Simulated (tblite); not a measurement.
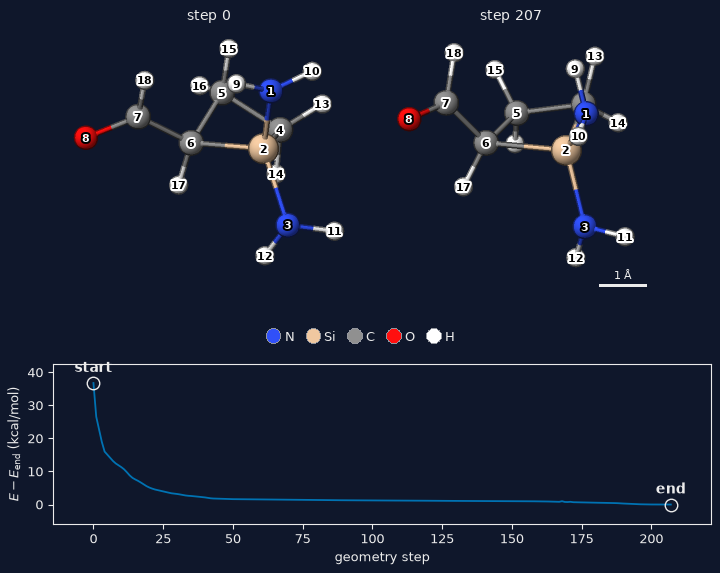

First and last geometry of a relaxation of C4H10N2OSi, with the history of the run. Style: ball-and-stick. Shown from a free direction.

Computed with GFN2-xTB geometry optimisation, gas phase (tblite 0.8.0). 

### What do the curves and the structures tell?

It converged. After 207 geometry steps the energy has fallen by 36.8 kcal/mol. The largest move after the best rigid fit is that of H10, 1.85 Å. Largest moves by element: H 1.85 Å, O 1.30 Å, C 0.62 Å, N 0.61 Å, Si 0.09 Å. Some distances before and after: Si2–C6 1.857 → 1.954 Å, Si2–N3 1.788 → 1.719 Å, Si2–C4 1.858 → 1.912 Å, C4–C5 1.496 → 1.544 Å. Bond angles that change, for instance: N1–Si2–N3 119.9° → 105.5°, N3–Si2–C4 111.1° → 124.8°, C4–C5–C6 89.2° → 101.2°. Among other motions, torsion angles change about C4–C5 by about 55°, C5–C6 by about 55°, Si2–C4 by about 50°. The run took 2.5 s on 1 thread of Arm Neoverse N1, on a shared host.
